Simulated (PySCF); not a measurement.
Geometry relaxation, with input and output: C2H5ClFSi

The run: geometry relaxation of C2H5ClFSi, multiplicity 2. Method and program: PBE0-D3(BJ)/def2-SVP geometry optimisation, gas phase (PySCF 2.14.0).

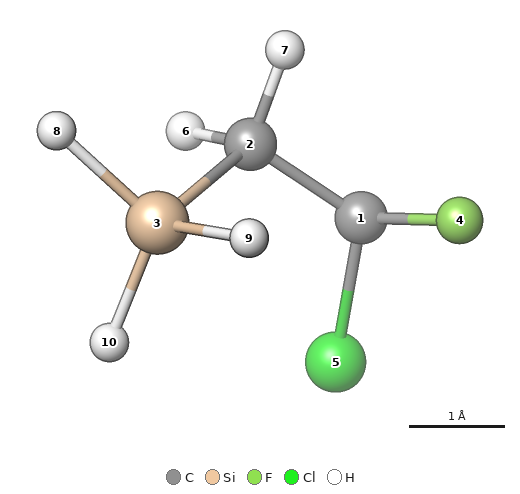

Figure 1. The starting structure (ball-and-stick view, seen at a tilt; atoms are numbered from 1 in the order of the input).

**Summary**

- outcome: converged
- total energy: −927.865432 hartree
- ⟨S²⟩: 0.753
- dipole moment: 1.67 D
- point group: C1
- hardware: 1 CPU thread, shared host
- wall time: 45 s
- peak memory: 0.55 GiB

**Input file**
```
{"job": {"xc": "PBE0", "basis": "def2-SVP", "d3": "d3bj", "grid": 2, "kind": "geom", "shake": 0.01}, "charge": 0, "multiplicity": 2}
C      0.312168    -1.265550     0.874471
C      0.722122    -0.361878    -0.211664
Si    -0.525034     1.111952    -0.541299
F      0.378976    -0.712357     2.118628
Cl    -1.086810    -2.249206     0.646206
H      0.832730    -0.929867    -1.127536
H      1.709025     0.057078     0.055978
H      0.113607     1.926301    -1.597548
H     -0.638888     1.871888     0.729919
H     -1.776343     0.526057    -0.945681
```

The first line tells a small driver script what to run in PySCF; the rest is the geometry in Å.

Command:
```bash
OMP_NUM_THREADS=1 python <driver script> task.json out
```

**Log**
```
step   0  E = -927.86202097  max force = 0.030072
step   1  E = -927.86458561  max force = 0.008300
step   2  E = -927.86517439  max force = 0.002876
step   3  E = -927.86528848  max force = 0.001188
step   4  E = -927.86535355  max force = 0.001631
step   5  E = -927.86540186  max force = 0.001516
step   6  E = -927.86541947  max force = 0.000610
step   7  E = -927.86543158  max force = 0.000344
optimisation converged
```

**Trajectory as extended XYZ (Å, eV, eV/Å), 8 frames, from step=0 to step=7**
```
10
Properties=species:S:1:pos:R:3:forces:R:3 step=0 energy=-25248.41163
C     0.3122   -1.2655    0.8745    0.1203   0.4114   1.0883
C     0.7221   -0.3619   -0.2117   -0.2718   0.6938   0.4022
Si   -0.5250    1.1119   -0.5413    1.5464  -0.4969   0.6157
F     0.3790   -0.7124    2.1186   -0.1617  -0.5286  -1.0172
Cl   -1.0868   -2.2492    0.6462   -0.0355  -0.0004   0.0882
H     0.8327   -0.9299   -1.1275    0.0622  -0.2804  -0.5446
H     1.7090    0.0571    0.0560   -0.0992   0.0474  -0.0882
H     0.1136    1.9263   -1.5976   -0.0806   0.2502  -0.2185
H    -0.6389    1.8719    0.7299   -0.1343   0.1431   0.0123
H    -1.7763    0.5261   -0.9457   -0.9459  -0.2395  -0.3382
10
Properties=species:S:1:pos:R:3:forces:R:3 step=1 energy=-25248.48141
C     0.3365   -1.3370    0.7927    0.0314  -0.3590  -0.4268
C     0.6837   -0.3439   -0.2500    0.0734  -0.0791   0.1399
Si   -0.4949    1.1443   -0.4397   -0.0122   0.0743  -0.0950
F     0.6592   -1.0491    2.0395   -0.0213   0.2365   0.2708
Cl   -1.1532   -2.2068    0.6535   -0.0038   0.0757   0.0438
H     0.7220   -0.8579   -1.2261   -0.0094   0.0640   0.0390
H     1.6996    0.0252   -0.0307   -0.0116   0.0250  -0.0436
H     0.0486    2.0426   -1.5055    0.0123  -0.0019   0.0434
H    -0.6291    1.9066    0.8349    0.0343  -0.0235   0.0368
H    -1.8306    0.6501   -0.8669   -0.0930  -0.0120  -0.0082
10
Properties=species:S:1:pos:R:3:forces:R:3 step=2 energy=-25248.49744
C     0.3485   -1.3481    0.7842   -0.0050  -0.0370  -0.0921
C     0.6944   -0.3564   -0.2582    0.0576  -0.0274  -0.0466
Si   -0.4951    1.1299   -0.4365   -0.0372   0.0087  -0.0041
F     0.6206   -0.9869    2.0303    0.0180   0.0757   0.1479
Cl   -1.1609   -2.1818    0.6513   -0.0524  -0.0536  -0.0077
H     0.7353   -0.8620   -1.2365   -0.0067   0.0183  -0.0044
H     1.7064    0.0238   -0.0416   -0.0043   0.0167  -0.0213
H     0.0463    2.0449   -1.4867    0.0161   0.0002   0.0178
H    -0.6137    1.8675    0.8553    0.0128  -0.0128   0.0070
H    -1.8400    0.6433   -0.8599    0.0011   0.0113   0.0034
10
Properties=species:S:1:pos:R:3:forces:R:3 step=3 energy=-25248.50054
C     0.3494   -1.3479    0.7843    0.0035   0.0611   0.0381
C     0.6950   -0.3622   -0.2662   -0.0004  -0.0360  -0.0432
Si   -0.4950    1.1263   -0.4343   -0.0122  -0.0026   0.0250
F     0.5974   -0.9519    2.0299   -0.0186  -0.0077  -0.0129
Cl   -1.1526   -2.1998    0.6497    0.0178  -0.0128  -0.0120
H     0.7362   -0.8654   -1.2452   -0.0126  -0.0116   0.0051
H     1.7049    0.0254   -0.0531    0.0028   0.0021  -0.0039
H     0.0523    2.0483   -1.4743    0.0078   0.0064   0.0032
H    -0.6005    1.8488    0.8671    0.0002  -0.0050  -0.0001
H    -1.8453    0.6526   -0.8561    0.0119   0.0063   0.0008
10
Properties=species:S:1:pos:R:3:forces:R:3 step=4 energy=-25248.50231
C     0.3496   -1.3426    0.7863    0.0050   0.0602   0.0839
C     0.6938   -0.3675   -0.2743   -0.0168  -0.0138  -0.0290
Si   -0.4937    1.1247   -0.4311    0.0147   0.0028   0.0215
F     0.5695   -0.9175    2.0294   -0.0262  -0.0323  -0.0661
Cl   -1.1354   -2.2235    0.6441    0.0325   0.0029  -0.0127
H     0.7325   -0.8751   -1.2509   -0.0163  -0.0178   0.0123
H     1.7028    0.0248   -0.0657    0.0100  -0.0061  -0.0033
H     0.0578    2.0526   -1.4637   -0.0027   0.0066  -0.0014
H    -0.5865    1.8351    0.8777   -0.0061  -0.0013  -0.0018
H    -1.8486    0.6632   -0.8499    0.0059  -0.0012  -0.0033
10
Properties=species:S:1:pos:R:3:forces:R:3 step=5 energy=-25248.50363
C     0.3492   -1.3320    0.7923    0.0024   0.0275   0.0780
C     0.6915   -0.3749   -0.2842   -0.0149   0.0274   0.0044
Si   -0.4891    1.1248   -0.4271    0.0322   0.0050   0.0063
F     0.5208   -0.8669    2.0288   -0.0153  -0.0372  -0.0677
Cl   -1.1029   -2.2624    0.6333    0.0222   0.0078  -0.0086
H     0.7225   -0.8946   -1.2539   -0.0164  -0.0127   0.0086
H     1.7016    0.0208   -0.0855    0.0128  -0.0159  -0.0078
H     0.0637    2.0600   -1.4526   -0.0106   0.0026  -0.0046
H    -0.5650    1.8213    0.8899   -0.0100   0.0029  -0.0029
H    -1.8505    0.6779   -0.8391   -0.0025  -0.0074  -0.0056
10
Properties=species:S:1:pos:R:3:forces:R:3 step=6 energy=-25248.50410
C     0.3488   -1.3292    0.7952    0.0070   0.0028   0.0314
C     0.6909   -0.3749   -0.2838   -0.0056   0.0267   0.0174
Si   -0.4867    1.1272   -0.4268    0.0200   0.0011  -0.0004
F     0.5107   -0.8619    2.0309   -0.0086  -0.0135  -0.0287
Cl   -1.0938   -2.2722    0.6289    0.0076   0.0044  -0.0045
H     0.7163   -0.8994   -1.2509   -0.0121  -0.0041   0.0011
H     1.7034    0.0177   -0.0901    0.0074  -0.0141  -0.0083
H     0.0629    2.0617   -1.4546   -0.0065  -0.0002  -0.0032
H    -0.5619    1.8257    0.8892   -0.0065   0.0025  -0.0013
H    -1.8487    0.6795   -0.8363   -0.0027  -0.0056  -0.0034
10
Properties=species:S:1:pos:R:3:forces:R:3 step=7 energy=-25248.50443
C     0.3492   -1.3274    0.7987    0.0041  -0.0110  -0.0177
C     0.6912   -0.3733   -0.2808    0.0082   0.0089   0.0135
Si   -0.4841    1.1297   -0.4267   -0.0016  -0.0005  -0.0021
F     0.5039   -0.8615    2.0343    0.0002   0.0112   0.0173
Cl   -1.0873   -2.2773    0.6241   -0.0075  -0.0046   0.0008
H     0.7083   -0.9017   -1.2460   -0.0039   0.0045  -0.0053
H     1.7074    0.0129   -0.0939    0.0012  -0.0054  -0.0051
H     0.0604    2.0612   -1.4601    0.0006  -0.0027  -0.0008
H    -0.5615    1.8345    0.8858   -0.0010   0.0011  -0.0007
H    -1.8456    0.6769   -0.8334   -0.0002  -0.0016   0.0000
```

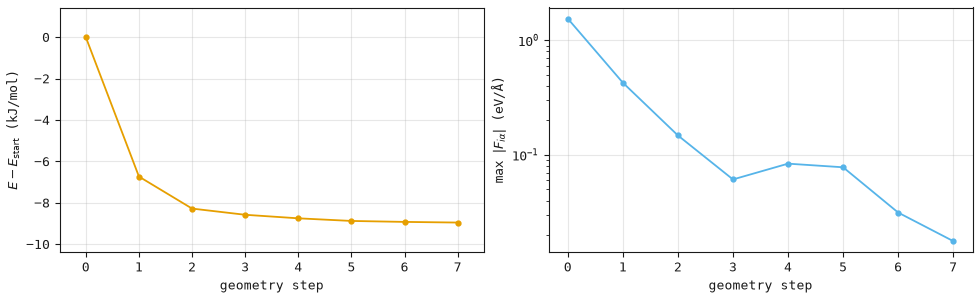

Figure 2. Progress of the relaxation, step by step (steps are counted from 0).

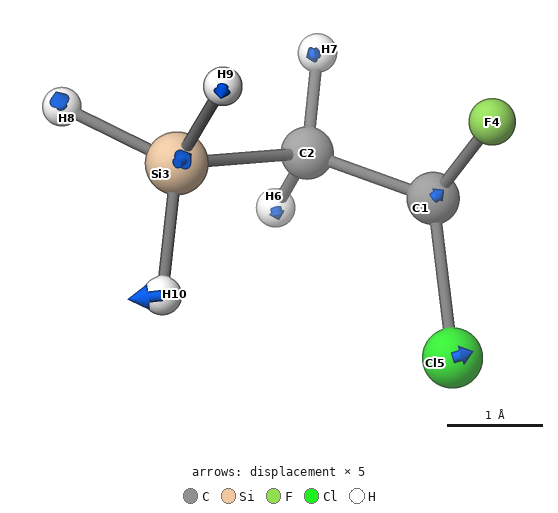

Figure 3. The starting structure with the displacements as blue arrows, magnified 5 times (ball-and-stick view, seen at a tilt). The two geometries are laid on each other by the best rigid fit. The largest move after the best rigid fit is that of H10, 0.075 Å. By element the largest moves are H 0.075 Å, Si 0.052 Å, Cl 0.047 Å, C 0.030 Å, F 0.010 Å. Distances before and after: Si3–H10 1.440 → 1.491 Å, C2–Si3 1.959 → 1.913 Å, C1–F4 1.363 → 1.330 Å, C2–H6 1.083 → 1.100 Å. Among the angles that change: H8–Si3–H10 113.5° → 109.5°, C2–Si3–H8 105.0° → 108.6°, H9–Si3–H10 112.5° → 109.6°. After 7 geometry steps the energy has fallen by 8.95 kJ/mol. Largest force component: 1.5 eV/Å at the start, 0.018 eV/Å at the end. (Atoms are counted from 1 in the order of the input.)

Hardware used: one thread of Intel Xeon 6975P-C. The machine was shared with other jobs.
